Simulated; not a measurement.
## BiBr3 monolayer in a perpendicular field

What dipole does a perpendicular field induce in the BiBr3 monolayer, and does the gap follow? A positive field points along +c.

Calculated with an electronic-structure code; plane-wave DFT, PBEsol-D3(BJ), built-in PAW, in the first sound run; inputs show where later runs differ.

### Step 1. Starting point

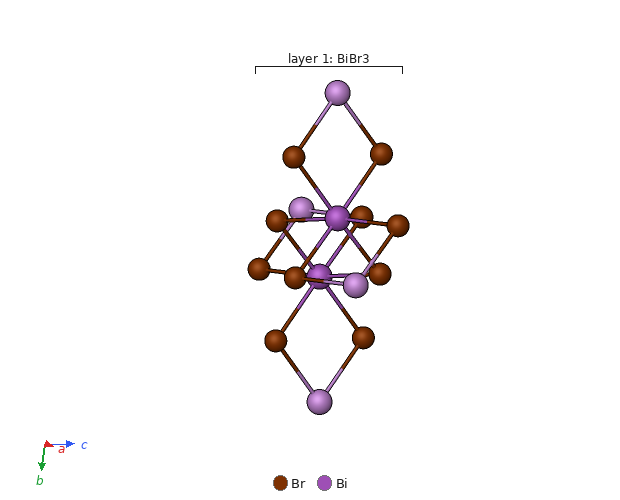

The cell as given, from the side, with the c axis across the page (bromine brown, bismuth purple). Some periodic images of atoms are drawn too.

The cell holds 8 atoms: 6 Br and 2 Bi. Cell: a = 6.641 Å, b = 6.641 Å, c = 37.028 Å, α = 90.0°, β = 90.0°, γ = 120.0°. Vacuum lies along c.

### Step 2. Relaxing the slab

The starting cell is a guess, so the in-plane lattice and the atoms are relaxed first, with the slab cut off from its images along the normal.

The input, input.yaml:

```yaml
crystal:
  lattice:
    - [6.641, 0.0, 0.0]
    - [-3.3205, 5.7512747065, 0.0]
    - [0.0, 0.0, 37.0282960015]
  atoms:
    - { symbol: Br, position: [0.64, 0.0, 0.4591083532] }
    - { symbol: Br, position: [0.0, 0.64, 0.4591083532] }
    - { symbol: Br, position: [0.36, 0.36, 0.4591083532] }
    - { symbol: Bi, position: [0.3333333333, 0.6666666667, 0.5] }
    - { symbol: Bi, position: [0.6666666667, 0.3333333333, 0.5] }
    - { symbol: Br, position: [0.36, 0.0, 0.5408916468] }
    - { symbol: Br, position: [0.0, 0.36, 0.5408916468] }
    - { symbol: Br, position: [0.64, 0.64, 0.5408916468] }
  periodic: [true, true, false]
kpoints:
  mp_grid: { grid: [6, 6, 1] }
hamiltonian:
  xc: pbesol
  dispersion: d3bj
scf:
  occupations: { method: fermi_dirac, width: 0.05 }
  convergence: { dr2_threshold: 1.0e-09 }
relax:
  f_tol: 0.004
  max_steps: 90
  cell: {}
output:
  write_potential: true
  write_density: true
  volumetric_format: npy
```

Launch:

```sh
> dft run input.yaml --threads 4 --pin off --max-ram 12288MiB --backend cpu --events-out ev --progress --plain --runs-dir out
```

Numbers of over 12 decimals in the logs are rounded to 6 here.

The log of the run:

```text
Warning: relax.cell: scf.convergence.dr2_threshold = 1e-9 eV is looser than the 4.7131878842e-10 eV advised for a relaxation that steers and ends on the stress (1e-10 eV for each atom of the cell: 8, times the square of relax.cell.stress_2d_tol = 0.05 N/m over 13.0 Å (the atoms' height at the walk's start and 5 Å past either face), 3.838e-2 GPa, over a crystal's default 0.05). What an SCF threshold leaves in a stress goes as its square root, and in the free energy as the threshold itself, and one threshold admits the most on a small cell: [figures from the program's tests cut] Set scf.convergence.dr2_threshold to 4.7131878842e-10 eV or tighter. [rest of the remark cut]
Engine: dft, x86_64-unknown-linux-gnu
Pseudopotentials: kind: paw
Pseudopotential: Br, paw, valence charge 7, recommended cutoff 420 eV (normal), Br.paw
Pseudopotential: Bi, paw, valence charge 15, recommended cutoff 420 eV (normal), Bi.paw
Functional definition: PBEsol
  exchange = pbesol_x
  correlation = pbesol_c
Crystal: 8 atoms, lattice volume = 1414.267 Å³
Basis set: ecut = 420 eV, 27591 PW (Γ), exchange–correlation on 90×90×500 points (8 copies of the dense FFT grid, shifted against one another)
Bands: 44, of which v1, the nominal top of the filled ones, is band 36 counted from 1 (35 counted from 0)
Symmetry: 12 space group operations
Space group: P-31m (ITA 162), of the structure as read, at distance tolerance 1.1e-4 Å
k-points: 7 of 36
Non-local potential: Br, projectors of the file, l = 0: 2, l = 1: 2, l = 2: 2
Non-local potential: Bi, projectors of the file, l = 0: 2, l = 1: 2, l = 2: 2, l = 3: 2
PAW form: soft (Blöchl's): semilocal exchange-correlation on the pseudo side does not see the compensation charge
PAW frozen core: Br, regenerated for the run's functional, and the local potential with it (the file was generated under x = pbe(κ = 0.804, μ = 0.219515), c = pbe(β = 0.066725))
PAW frozen core: Bi, regenerated for the run's functional, and the local potential with it (the file was generated under x = pbe(κ = 0.804, μ = 0.219515), c = pbe(β = 0.066725))
PAW one-centre angular grid: Br, 110 points (default); XC on 64 Gauss nodes
PAW one-centre angular grid: Bi, 590 points (default); XC on 64 Gauss nodes
Initial density: superposition of atomic densities (neutral atoms: chi_scale 0, normalization atom), corrected by the library's trained network
Initial wavefunctions: pseudopotential atomic-orbital guess
Functional: x = pbesol(κ = 0.804, μ = 0.123457), c = pbesol(β = 0.046)
SCF iter   1: F=—  HF=-40906.923574 eV  |F-HF|=—  |Δ(HF+E_count)|=         —  Δρ=1.35e-3  dr2=6.22e-2  ethr=1.77e-3  ⟨swp⟩=22.1  Hψ=2479  notcnv=0
preconditioner: auto → Resta (q_TF=auto, 1.661 Å⁻¹)  ε∞=1.4  [insulator: Δε(μ)=2.963 eV  Ē_g=10.687 eV  σ=0.050 eV  W_gap=1.00  n_scr=108 (ndim 8)  ℏωp=7.1 eV  f_vac=0.806  D(μ)=0.00/eV (n_scr^D=0)  ε∞_Penn≈1.4  vacuum switching on, ρ_ref=8.3e-3 e/Å³]
SCF iter   2: F=—  HF=-40906.911725 eV  |F-HF|=—  |Δ(HF+E_count)|=   1.18e-2  Δρ=5.55e-4  dr2=5.14e-3  ethr=8.64e-5  ⟨swp⟩=4.0  Hψ=707  notcnv=0  defer=17
SCF iter   3: F=—  HF=-40906.911619 eV  |F-HF|=—  |Δ(HF+E_count)|=   1.06e-4  Δρ=2.58e-4  dr2=9.09e-4  ethr=7.14e-6  ⟨swp⟩=2.9  Hψ=580  notcnv=0  defer=17
SCF iter   4: F=—  HF=-40906.911862 eV  |F-HF|=—  |Δ(HF+E_count)|=   2.43e-4  Δρ=1.22e-4  dr2=2.18e-4  ethr=1.26e-6  ⟨swp⟩=2.6  Hψ=534  notcnv=0  defer=17
SCF iter   5: F=—  HF=-40906.911923 eV  |F-HF|=—  |Δ(HF+E_count)|=   6.10e-5  Δρ=2.71e-5  dr2=1.05e-5  ethr=3.03e-7  ⟨swp⟩=2.6  Hψ=468  notcnv=0  defer=17
SCF iter   6: F=—  HF=-40906.911940 eV  |F-HF|=—  |Δ(HF+E_count)|=   1.62e-5  Δρ=4.35e-6  dr2=3.61e-7  ethr=1.46e-8  ⟨swp⟩=2.4  Hψ=618  notcnv=0  defer=17
SCF iter   7: F=—  HF=-40906.911674 eV  |F-HF|=—  |Δ(HF+E_count)|=   2.66e-4  Δρ=7.32e-7  dr2=1.65e-8  ethr=5.02e-10  ⟨swp⟩=3.1  Hψ=642  notcnv=0  defer=17
SCF iter   8: F=-40906.911674 eV  HF=-40906.911674 eV  |F-HF|=2.12e-9  |Δ(HF+E_count)|=   5.16e-9  Δρ=2.12e-7  dr2=8.58e-10  ethr=1.39e-12  ⟨swp⟩=10.3  Hψ=3050  notcnv=0
SCF 1 converged in 8 iterations: F = -40906.911674 eV  dr2 = 8.58e-10
  greatest PAW one-centre occupation: 0.991 electrons in one spin orbital (limit 2), on the Bi atom at site 4 (counted from 0), in its partial waves of l = 2
relax step   1: F+E_penalty+E_count = -40906.91167357 eV  Δ(F+E_penalty+E_count) = +0.000e0 eV  max|allowed force component| = 2.645e0 eV/Å  Δτ_max = 0.0000 Å  P = +10.018 N/m  Ω = 1414.267 Å³  fix = [c, alpha, beta]  reactions: c +0.000 N/m  (8 SCF iters, accepted)
Crystal: 8 atoms, lattice volume = 1447.055 Å³
Basis set: ecut = 420 eV, 28287 PW (Γ), exchange–correlation on 90×90×500 points (8 copies of the dense FFT grid, shifted against one another)
Initial density: handed on by an earlier stage of this run
Initial wavefunctions: those handed on with the density
iter 1 solved again at ethr=4.47e-4 eV; its pass at ethr=3.10e-3 eV (dr2=3.22e-1 eV) is discarded
SCF iter   1: F=—  HF=-40909.558753 eV  |F-HF|=—  |Δ(HF+E_count)|=         —  Δρ=2.65e-3  dr2=3.20e-1  ethr=4.47e-4  ⟨swp⟩=2.4  Hψ=2044  notcnv=0  defer=1
preconditioner: auto → Resta (q_TF=auto, 1.655 Å⁻¹)  ε∞=1.5  [insulator: Δε(μ)=3.195 eV  Ē_g=9.996 eV  σ=0.050 eV  W_gap=1.00  n_scr=108 (ndim 8)  ℏωp=7.0 eV  f_vac=0.799  D(μ)=0.00/eV (n_scr^D=0)  ε∞_Penn≈1.5  vacuum switching on, ρ_ref=7.2e-3 e/Å³]
SCF iter   2: F=—  HF=-40909.480393 eV  |F-HF|=—  |Δ(HF+E_count)|=   7.84e-2  Δρ=1.21e-3  dr2=5.00e-2  ethr=4.45e-4  ⟨swp⟩=4.1  Hψ=561  notcnv=0
SCF iter   3: F=—  HF=-40909.469507 eV  |F-HF|=—  |Δ(HF+E_count)|=   1.09e-2  Δρ=6.16e-4  dr2=4.64e-3  ethr=6.95e-5  ⟨swp⟩=2.9  Hψ=551  notcnv=0
SCF iter   4: F=—  HF=-40909.468621 eV  |F-HF|=—  |Δ(HF+E_count)|=   8.86e-4  Δρ=1.25e-4  dr2=2.23e-4  ethr=6.44e-6  ⟨swp⟩=2.7  Hψ=593  notcnv=0  defer=1
SCF iter   5: F=—  HF=-40909.468612 eV  |F-HF|=—  |Δ(HF+E_count)|=   9.59e-6  Δρ=3.30e-5  dr2=1.20e-5  ethr=3.10e-7  ⟨swp⟩=3.3  Hψ=653  notcnv=0  defer=1
SCF iter   6: F=—  HF=-40909.468655 eV  |F-HF|=—  |Δ(HF+E_count)|=   4.31e-5  Δρ=7.49e-6  dr2=7.32e-7  ethr=1.67e-8  ⟨swp⟩=2.7  Hψ=623  notcnv=0  defer=1
SCF iter   7: F=—  HF=-40909.468353 eV  |F-HF|=—  |Δ(HF+E_count)|=   3.01e-4  Δρ=1.61e-6  dr2=4.06e-8  ethr=1.02e-9  ⟨swp⟩=2.7  Hψ=542  notcnv=0  defer=1
SCF iter   8: F=—  HF=-40909.468353 eV  |F-HF|=—  |Δ(HF+E_count)|=   3.45e-8  Δρ=3.44e-7  dr2=1.72e-9  ethr=5.65e-11  ⟨swp⟩=3.3  Hψ=640  notcnv=0  defer=1
SCF iter   9: F=-40909.468353 eV  HF=-40909.468353 eV  |F-HF|=1.31e-10  |Δ(HF+E_count)|=   3.11e-9  Δρ=1.01e-7  dr2=1.59e-10  ethr=1.39e-12  ⟨swp⟩=10.7  Hψ=2416  notcnv=0
[...]
relax step   3: F+E_penalty+E_count = -40909.75123289 eV  Δ(F+E_penalty+E_count) = -2.829e-1 eV  max|allowed force component| = 1.538e-1 eV/Å  Δτ_max = 0.1013 Å  P = +0.974 N/m  Ω = 1492.466 Å³  energy of the carried Pulay correction = -2.376e-3 eV  fix = [c, alpha, beta]  reactions: c +0.000 N/m  (8 SCF iters, accepted)
[...]
relax step   4: F+E_penalty+E_count = -40909.79296118 eV  Δ(F+E_penalty+E_count) = -4.173e-2 eV  max|allowed force component| = 4.410e-3 eV/Å  Δτ_max = 0.0381 Å  P = +0.259 N/m  Ω = 1533.272 Å³  energy of the carried Pulay correction = -3.566e-3 eV  fix = [c, alpha, beta]  reactions: c +0.000 N/m  (8 SCF iters, accepted)
[...]
relax step   5: F+E_penalty+E_count = -40909.80013726 eV  Δ(F+E_penalty+E_count) = -7.176e-3 eV  max|allowed force component| = 2.834e-2 eV/Å  Δτ_max = 0.0179 Å  P = +0.019 N/m  Ω = 1559.771 Å³  energy of the carried Pulay correction = -4.322e-3 eV  fix = [c, alpha, beta]  reactions: c +0.000 N/m  (7 SCF iters, accepted)
[...]
relax step   6: F+E_penalty+E_count = -40909.80164879 eV  Δ(F+E_penalty+E_count) = -1.512e-3 eV  max|allowed force component| = 1.488e-2 eV/Å  Δτ_max = 0.0190 Å  P = +0.045 N/m  Ω = 1575.688 Å³  energy of the carried Pulay correction = -4.769e-3 eV  fix = [c, alpha, beta]  reactions: c +0.000 N/m  (7 SCF iters, accepted)
[...]
relax step   7: F+E_penalty+E_count = -40909.80176538 eV  Δ(F+E_penalty+E_count) = -1.166e-4 eV  max|allowed force component| = 1.011e-3 eV/Å  Δτ_max = 0.0031 Å  P = +0.003 N/m  Ω = 1577.144 Å³  energy of the carried Pulay correction = -4.810e-3 eV  fix = [c, alpha, beta]  reactions: c +0.000 N/m  (6 SCF iters, accepted)
Basis set: ecut = 420 eV, 30753 PW (Γ), exchange–correlation on 96×96×500 points (8 copies of the dense FFT grid, shifted against one another)
Initial wavefunctions: pseudopotential atomic-orbital guess (no wavefunctions were taken with the density)
iter 1 solved again at ethr=1.86e-6 eV; its pass at ethr=3.10e-3 eV (dr2=1.34e-3 eV) is discarded
SCF iter   1: F=—  HF=-40909.791191 eV  |F-HF|=—  |Δ(HF+E_count)|=         —  Δρ=1.77e-4  dr2=1.52e-5  ethr=1.86e-6  ⟨swp⟩=4.9  Hψ=3191  notcnv=0
preconditioner: auto → Resta (q_TF=auto, 1.631 Å⁻¹)  ε∞=1.5  [insulator: Δε(μ)=2.939 eV  Ē_g=9.525 eV  σ=0.050 eV  W_gap=1.00  n_scr=108 (ndim 8)  ℏωp=6.7 eV  f_vac=0.801  D(μ)=0.00/eV (n_scr^D=0)  ε∞_Penn≈1.5  vacuum switching on, ρ_ref=6.6e-3 e/Å³]
SCF iter   2: F=—  HF=-40909.800353 eV  |F-HF|=—  |Δ(HF+E_count)|=   9.16e-3  Δρ=8.87e-5  dr2=3.78e-6  ethr=2.11e-8  ⟨swp⟩=3.4  Hψ=825  notcnv=0
SCF iter   3: F=—  HF=-40909.804502 eV  |F-HF|=—  |Δ(HF+E_count)|=   4.15e-3  Δρ=1.50e-5  dr2=1.29e-6  ethr=5.25e-9  ⟨swp⟩=2.3  Hψ=535  notcnv=0
SCF iter   4: F=—  HF=-40909.804704 eV  |F-HF|=—  |Δ(HF+E_count)|=   2.02e-4  Δρ=3.46e-6  dr2=4.83e-8  ethr=1.79e-9  ⟨swp⟩=3.0  Hψ=530  notcnv=0
SCF iter   5: F=—  HF=-40909.804728 eV  |F-HF|=—  |Δ(HF+E_count)|=   2.43e-5  Δρ=5.04e-7  dr2=2.34e-9  ethr=6.71e-11  ⟨swp⟩=3.0  Hψ=613  notcnv=0
SCF iter   6: F=-40909.804729 eV  HF=-40909.804729 eV  |F-HF|=5.25e-8  |Δ(HF+E_count)|=   8.48e-7  Δρ=1.22e-7  dr2=3.68e-10  ethr=1.39e-12  ⟨swp⟩=24.0  Hψ=2713  notcnv=0
SCF 8 converged in 6 iterations: F = -40909.804729 eV  dr2 = 3.68e-10
relax step   8: F+E_penalty+E_count = -40909.80472893 eV  Δ(F+E_penalty+E_count) = -2.964e-3 eV  max|allowed force component| = 1.059e-3 eV/Å  Δτ_max = 0.0000 Å  P = -0.004 N/m  Ω = 1577.144 Å³  fix = [c, alpha, beta]  reactions: c -0.000 N/m  stress off target by 3.84e-3 N/m on what of the cell is left free  SCF on the basis re-selected at this cell (its energy is not comparable with the rows above)  (6 SCF iters)
basis re-selected at this cell: Δ(F+E_penalty+E_count) = -2.964e-3 eV, ΔP = -0.006 N/m vs the last step (what re-selecting the basis moved, of the pressure what is left beyond the Pulay correction that the steps carried, after the strain that the cell walked since its last selection, with what the two solves' SCF thresholds leave and, on support functions, any second-order correction that the steps lacked; it is no measure of the basis error at this ecutwfc). The dense FFT grid was sized anew with the basis: this SCF ran on 48×48×250 points, the steps before it on 45×45×250, so part of this shift can come from that change (see relax.cell in the input reference). [rest of the remark cut]
WARN: The output density's exchange-correlation potential varies sharply where the density is thin. Do not read a vacuum level from v_tot or v_xc, or from such a field of the output density. On a cell that repeats whose density bears no net charge and no dipole along the vacuum's axis use v_es (v_loc + v_h of the components); under efield.dipole_correction with no amplitude use v_es + v_field, which holds any externa [...]
SCF converged after 6 iterations
Free energy (F): -40909.804729 eV
Harris-Foulkes:  -40909.804729 eV  (|F-HF|=5.25e-8)
Internal energy: -40909.804729 eV  (E = F + TS)
E sigma→0 (E₀):  -40909.804729 eV
Fermi energy:    -5.521287 eV
--- Per-component energies (eV) ---
  E_band       = -1201.953390
  E_kinetic    = 1399.455390
  E_local      = -89583.225552  (includes V_loc(G=0)·N_el)
  E_nonlocal   = 1553.487051
  E_hartree    = 43490.723155
  E_xc         = -1868.448525
  E_vxc        = -908.987405  (∫ρ·V_xc dr)
  E_paw        = -34235.377047  (= ΣΔE_a)
  E_vpaw       = -644.127835  (= ΣTr[D̂ρ^β])
  E_aug_tail   = -0.000924  (compensation charges beyond the density's cutoff)
  E_ewald      = 38334.078265
  E_disp       = -1.229668  (pairwise vdW)
  E_core_change = 0.733126  (= ΣΔE_core)
  E_smearing   = -0.000000  (= −TS)
  E_closure    = -0.000000  (closes the sum)
  Σ components = -40909.804729   (vs F -40909.804729, Δ=0.00e0)
--- Forces (eV/Å), atoms counted from 1 ---
  atom   1  Br    -0.00105919     0.00000000    -0.00064254
  atom   2  Br     0.00052959    -0.00091728    -0.00064254
  atom   3  Br     0.00052959     0.00091728    -0.00064254
  atom   4  Bi    -0.00000000     0.00000000    -0.00000000
  atom   5  Bi     0.00000000    -0.00000000     0.00000000
  atom   6  Br     0.00105919    -0.00000000     0.00064254
  atom   7  Br    -0.00052959     0.00091728     0.00064254
  atom   8  Br    -0.00052959    -0.00091728     0.00064254
  max |Σ_I F_I| component: 6.18e-18 eV/Å
--- 2D stress c σ (N/m, compression-positive) ---
       -0.003837      -0.000000      -0.000000
       -0.000000      -0.003837      -0.000000
       -0.000000      -0.000000      -0.000000
  P = ½ c Tr σ = -0.0038 N/m
--- Band table (eV; the first three rows and the last of 7) ---
  k-point 0: bands = [... 32 lower, -7.5063, -7.5063, -7.2916, -7.2497, -4.1213, -3.3404, -3.3404, -2.9788, ... 4 higher]
  k-point 1: bands = [... 32 lower, -7.5612, -7.5469, -7.2000, -7.1124, -3.9085, -3.3889, -3.3111, -3.0327, ... 4 higher]
  k-point 2: bands = [... 32 lower, -7.6888, -7.6038, -7.2130, -7.0600, -3.6662, -3.3593, -3.3492, -2.9888, ... 4 higher]
  k-point 6: bands = [... 32 lower, -7.5179, -7.5179, -7.3000, -7.3000, -3.6745, -3.6745, -3.3890, -2.9022, ... 4 higher]
--- Relaxed structure (7 steps of the walk, 7 accepted, 1 SCFs on fresh bases) ---
  F+E_penalty+E_count = -40909.80472893 eV   max|allowed force component| = 1.059e-3 eV/Å   (the final SCF, on the basis selected at the relaxed cell)
  cell:  # Å, volume = 1577.1441 Å³
    - [7.012995, 0, 0]
    - [-3.506497, 6.073432, 0]
    - [0, 0, 37.0282960015]
  atoms:
    - { symbol: Br, position: [0.661080, -2.6392115121191053e-19, 0.454956] }
    - { symbol: Br, position: [1.1102230246251565e-16, 0.661080, 0.454956] }
    - { symbol: Br, position: [0.338920, 0.338920, 0.454956] }
    - { symbol: Bi, position: [0.333333, 0.666667, 0.5] }
    - { symbol: Bi, position: [0.666667, 0.333333, 0.5] }
    - { symbol: Br, position: [0.338920, -2.639211512119113e-19, 0.545044] }
    - { symbol: Br, position: [0, 0.338920, 0.545044] }
    - { symbol: Br, position: [0.661080, 0.661080, 0.545044] }
```

It took 38 s on 4 threads of AMD EPYC 9R14 (Zen 4), shared host; peak memory 2.4 GiB; 2.4 min of CPU time.

Relaxation path:

```
step  energy less that of the first step (eV)  largest force component (eV/Å)  volume (Å³)
   1                                   0.0000                          2.6448      1414.27
   2                                  -2.5567                          0.6059      1447.05
   3                                  -2.8396                          0.1538      1492.47
   4                                  -2.8813                          0.0044      1533.27
   5                                  -2.8885                          0.0283      1559.77
   6                                  -2.8900                          0.0149      1575.69
   7                                  -2.8901                          0.0010      1577.14
  8*                                  -2.8931                          0.0011      1577.14
```

Relaxation steps marked * repeat the geometry before them on a plane-wave basis chosen anew for their cell, so energy and pressure can jump there.

The run keeps the 12 symmetry operations that it works with, so distortions that break them were not tested.

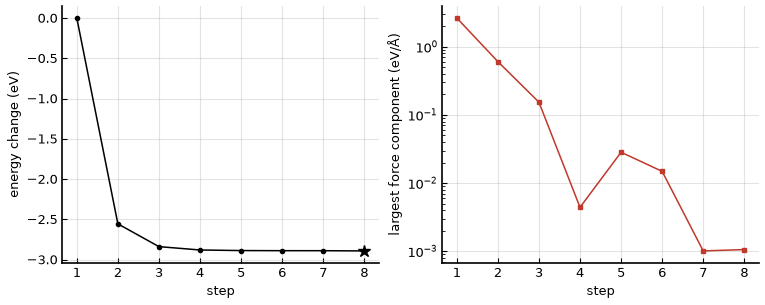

Energy and largest force along the relaxation. Stars mark steps on a basis chosen anew.

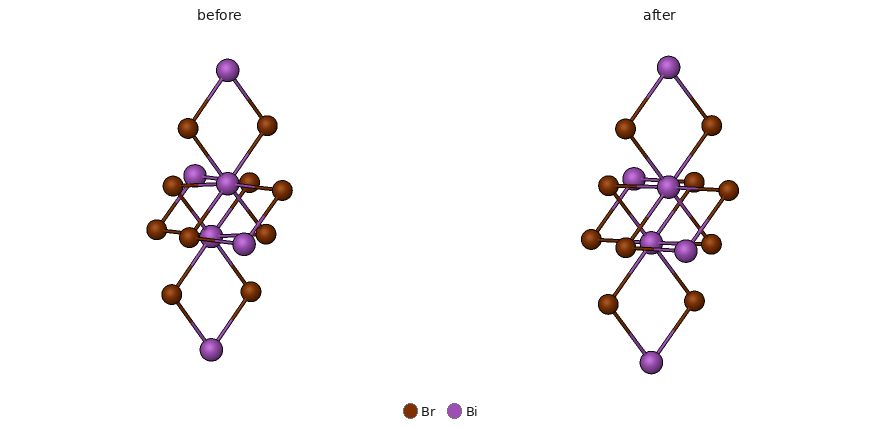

Before and after, at one scale.

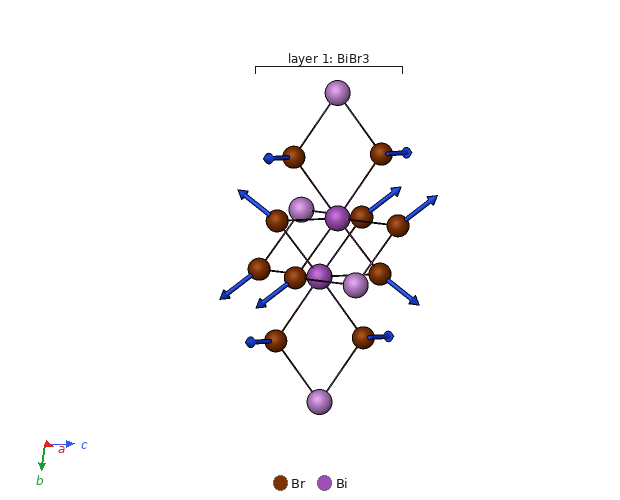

Displacements in the relaxation, exaggerated, measured against the changing cell; the longest in the cell stands for 0.21 Å. Some periodic images of atoms are drawn too.

```
cell as run  before  after  change
      a (Å)   6.641  7.013  +5.6 %
      b (Å)   6.641  7.013  +5.6 %
```

The atoms that moved most (Å, along periodic axes as changes of fractional coordinates times the final cell, across vacuum about the mean position):

```
atom      dx      dy      dz  length
 Br8   0.074   0.128   0.154   0.213
 Br7   0.074  -0.128   0.154   0.213
 Br6  -0.148   0.000   0.154   0.213
 Br2  -0.074   0.128  -0.154   0.213
 Br1   0.148   0.000  -0.154   0.213
 Br3  -0.074  -0.128  -0.154   0.213
```

Final coordinates:

```cif
data_structure
_symmetry_space_group_name_H-M 'P 1'
_symmetry_Int_Tables_number 1
_cell_length_a 7.0130
_cell_length_b 7.0130
_cell_length_c 37.0283
_cell_angle_alpha 90.000
_cell_angle_beta 90.000
_cell_angle_gamma 120.000
_cell_volume 1577.14
loop_
_atom_site_label
_atom_site_type_symbol
_atom_site_fract_x
_atom_site_fract_y
_atom_site_fract_z
_atom_site_occupancy
Br1 Br 0.66108 0.00000 0.45496 1
Br2 Br 0.00000 0.66108 0.45496 1
Br3 Br 0.33892 0.33892 0.45496 1
Bi4 Bi 0.33333 0.66667 0.50000 1
Bi5 Bi 0.66667 0.33333 0.50000 1
Br6 Br 0.33892 0.00000 0.54504 1
Br7 Br 0.00000 0.33892 0.54504 1
Br8 Br 0.66108 0.66108 0.54504 1
```

Numbers from this step:

```
gap on the k-mesh : 2.939 eV
```

The lattice constant a goes from 6.641 to 7.013 Å.

[end of part 1 of 4]

[Logs are printed without paths, hosts, clocks, repeated set-up lines and the standing remarks that a program may print on its own settings, such as how far it seeks lower states.]

[Hosts, paths, dates, database ids (printed as entryN), source tags and the programs' standing remarks are cut or masked in the printed files.]

[Maps of the electrostatic potential energy from the program leave out the sawtooth potential of an applied field or a dipole correction, so their vacuum need not be flat; planar profiles and work functions include it.]
